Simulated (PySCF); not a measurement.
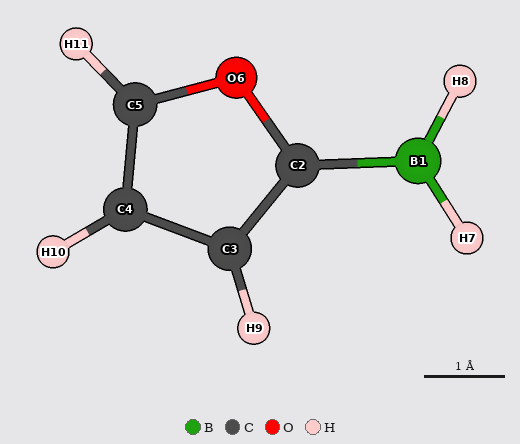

**Figure 1.** The input geometry (ball-and-stick view, seen at a tilt; atoms are numbered from 1 in the order of the input).

## NMR shielding calculation of C$_{4}$H$_{5}$BO

C$_{4}$H$_{5}$BO, SMILES Bc1ccco1, computed with GIAO OPBE/MINI NMR shielding, non-relativistic, IEF-PCM dimethylsulfoxide (PySCF 2.14.0).

The geometry comes from this level: GFN2-xTB. It belongs to a series of runs on one base structure; here: solvent dimethylsulfoxide; OPBE/MINI; guess atom. Figures and captions count atoms from 1; the log counts them from 0 in places.

### The input
```
{"job": {"kind": "nmr", "xc": "OPBE", "basis": "MINI", "solvent": "dimethylsulfoxide", "pop": false, "scf": {"guess": "atom"}}, "charge": 0, "multiplicity": 1}
B      2.121744    -0.066013     0.072054
C      0.605607     0.038496     0.033674
C     -0.366258    -0.909117    -0.251718
C     -1.614991    -0.279177    -0.143485
C     -1.338841     1.017000     0.200819
O     -0.032029     1.215715     0.308193
H      2.619770    -1.093411    -0.171823
H      2.763041     0.871177     0.342454
H     -0.182243    -1.933074    -0.507587
H     -2.583068    -0.711278    -0.295964
H     -1.987308     1.852351     0.387419
```

The first line tells a small driver script what to run in PySCF; the rest is the geometry in Å.

Run on 1 CPU thread, shared host.

Run as:
```bash
OMP_NUM_THREADS=1 python <driver script> task.json out
```

### What the program printed
```
final grid: 94112 points
cycle   1  E = -253.3148743843  dE =  1.621e+00  |g| = 2.172e-01  |ddm| = 5.217e+00
cycle   2  E = -253.2783193380  dE =  3.656e-02  |g| = 3.796e-01  |ddm| = 1.026e+00
cycle   3  E = -253.3320150716  dE = -5.370e-02  |g| = 5.394e-02  |ddm| = 7.150e-01
cycle   4  E = -253.3326924153  dE = -6.773e-04  |g| = 3.032e-02  |ddm| = 1.157e-01
cycle   5  E = -253.3329790668  dE = -2.867e-04  |g| = 5.775e-03  |ddm| = 5.103e-02
cycle   6  E = -253.3329901059  dE = -1.104e-05  |g| = 2.018e-03  |ddm| = 1.265e-02
cycle   7  E = -253.3329914809  dE = -1.375e-06  |g| = 3.314e-04  |ddm| = 3.772e-03
cycle   8  E = -253.3329915276  dE = -4.674e-08  |g| = 9.783e-05  |ddm| = 9.550e-04
cycle   9  E = -253.3329915330  dE = -5.396e-09  |g| = 7.178e-06  |ddm| = 2.563e-04
cycle  10  E = -253.3329915331  dE = -1.324e-11  |g| = 4.841e-06  |ddm| = 1.967e-05
converged SCF energy = -253.3329915331

GIAO shielding tensors (ppm)
atom      isotropic    diamagn.    paramagn.     s11        s22        s33       span
  0 B       99.113     191.251     -92.138     52.933     78.850    165.557    112.624
  1 C       85.603     242.516    -156.913     27.240     74.624    154.945    127.706
  2 C      106.170     246.446    -140.276     51.876     74.527    192.107    140.231
  3 C      123.009     249.056    -126.047     68.705    100.240    200.083    131.378
  4 C       95.698     249.118    -153.420     51.977     81.147    153.969    101.992
  5 O       60.707     375.260    -314.553   -230.032     52.007    360.146    590.178
  6 H       23.439      28.334      -4.896     19.851     24.690     25.775      5.924
  7 H       23.380      28.277      -4.896     19.998     24.590     25.553      5.555
  8 H       22.314      27.380      -5.067     19.730     22.912     24.299      4.569
  9 H       22.981      28.203      -5.222     20.132     22.734     26.077      5.944
 10 H       21.660      26.730      -5.070     18.886     21.547     24.546      5.660
```

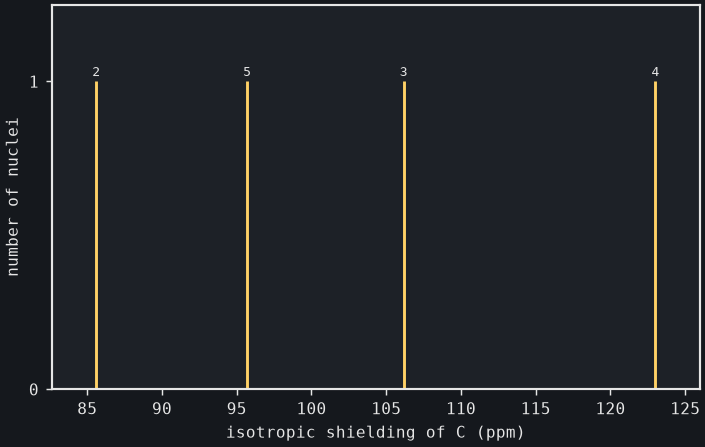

**Figure 2.** Isotropic shieldings of the carbon nuclei in this fixed geometry, labelled by atom number; shielding grows to the right, so chemical shift grows to the left. The least shielded is C2 (85.6 ppm), the most shielded C4 (123.0 ppm).

### Key numbers

| quantity | value |
| --- | --- |
| outcome | converged |
| total energy | −253.332992 hartree |
| HOMO | −8.89 eV |
| LUMO | −5.22 eV |
| dipole moment | 3.28 D |
| isotropic shielding, B | 99.1 ppm |
| isotropic shielding, C | 85.6 to 123.0 ppm |
| isotropic shielding, O | 60.7 ppm |
| isotropic shielding, H | 21.7 to 23.4 ppm |
| wall time | 3 s |
| peak memory | 0.47 GiB |

### Remarks

Settings chosen away from the usual ones: solvent dimethylsulfoxide; OPBE/MINI; guess atom.

Hardware used: one thread of Arm Neoverse V1. The machine was shared with other jobs.
